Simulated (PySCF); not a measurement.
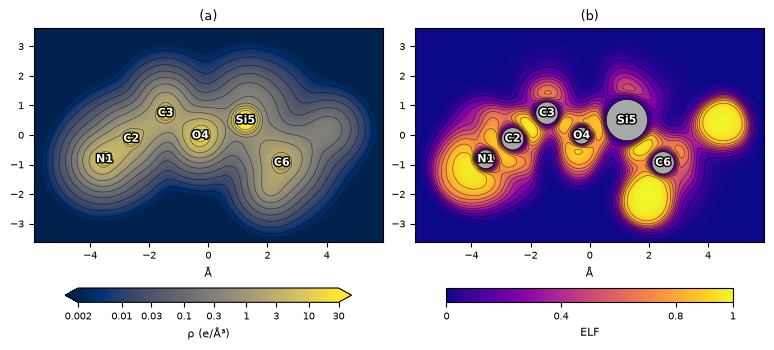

The picture shows: C5H9NOSi (SMILES N#CCO[SiH]1CCC1). (a) total electron density; (b) electron localisation function on the plane of atoms C2, C3 and O4. Grey discs cover the atomic cores in the ELF map.

Geometry: GFN2-xTB.

Computed with PySCF 2.14.0, CAM-B3LYP/def2-SVPD, SCF density, gas phase.

Input

```
{"job": {"kind": "uv", "xc": "CAM-B3LYP", "basis": "def2-SVPD", "nstates": 8, "ntriplets": 3}, "charge": 0, "multiplicity": 1}
N      4.425732    -0.233585    -1.338135
C      3.596025    -0.207091    -0.554122
C      2.533696    -0.175168     0.432018
O      1.328740     0.183945    -0.173072
Si    -0.105119     0.460755     0.542619
C     -1.420702     0.964350    -0.723725
C     -2.386054    -0.085660    -0.141854
C     -1.398796    -0.934706     0.684782
H      2.456564    -1.170452     0.892172
H      2.804024     0.547736     1.214665
H      0.068705     1.269422     1.753125
H     -1.155282     0.745964    -1.755190
H     -1.805054     1.978971    -0.689337
H     -3.114684     0.392062     0.511033
H     -2.927002    -0.651730    -0.898618
H     -1.781926    -1.226610     1.658964
H     -1.125863    -1.846173     0.154604
```

Run with:

```sh
OMP_NUM_THREADS=1 python probes_run.py task.json out
```

Interpret the plot.

The plane passes through N, C, O and Si nuclei. C–N (1.14 Å): ρ is about 3.6 e/Å³ halfway; the ELF peaks at about 0.85 between the atoms; a multiple bond. C–O (1.40 Å): ρ is about 2.1 e/Å³ halfway, with its minimum of 1.8 e/Å³ about 0.5 Å from C; the ELF peaks at about 0.90 between the atoms, as expected for a shared but strongly polarised pair. C–C (1.45 Å): ρ is about 1.9 e/Å³ halfway; the ELF peaks at about 0.95 between the atoms (a covalent bond). Si–O (1.63 Å): ρ at the midpoint is about 1.1 e/Å³; the ELF peaks at about 0.90 between the atoms: a polar covalent bond. C–Si (1.89 Å): ρ is about 0.94 e/Å³ halfway; the ELF peaks at about 0.95 between the atoms: a covalent bond. The ELF also peaks beside N1 and O4, away from the bonds: lone-pair regions.

Time and hardware: the TDDFT CAM-B3LYP/def2-SVPD run behind this (17 atoms in its input) took 92 s (wall time) on one thread of Intel Xeon Platinum 8259CL, with a peak memory of 1 GiB. The host was shared, so the time is rough.
